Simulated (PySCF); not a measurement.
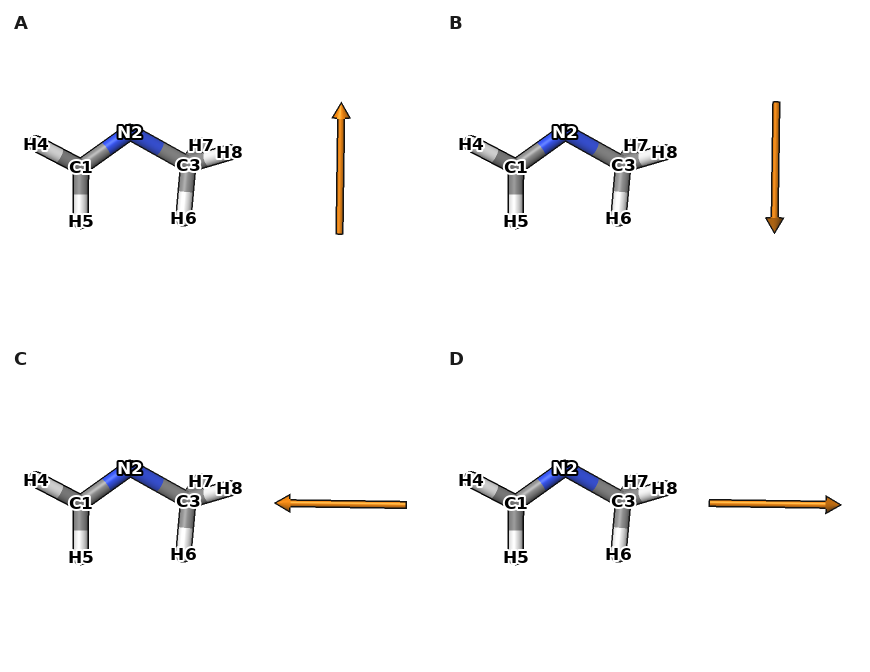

The same molecule four times, each with an arrow. The computed structure is the end point of a PBE0-D3(BJ)/def2-TZVP optimisation. No frequency run is at hand to confirm it as a minimum. Method: KT3/pcSseg-2, gas phase (PySCF 2.14.0).

Question: Which arrow points along the dipole moment, from the negative to the positive end?

Answer: B. The dipole moment is 1.37 D; it points from the side of N2 to the side of H5, H6 (the outermost atoms at the two ends).

The KT3/pcSseg-2 NMR shielding run behind this (8 atoms in its input) needed 19 s of wall time on one thread of Arm Neoverse N1, with a peak memory of 0.63 GiB. The host was shared, so the time is rough.
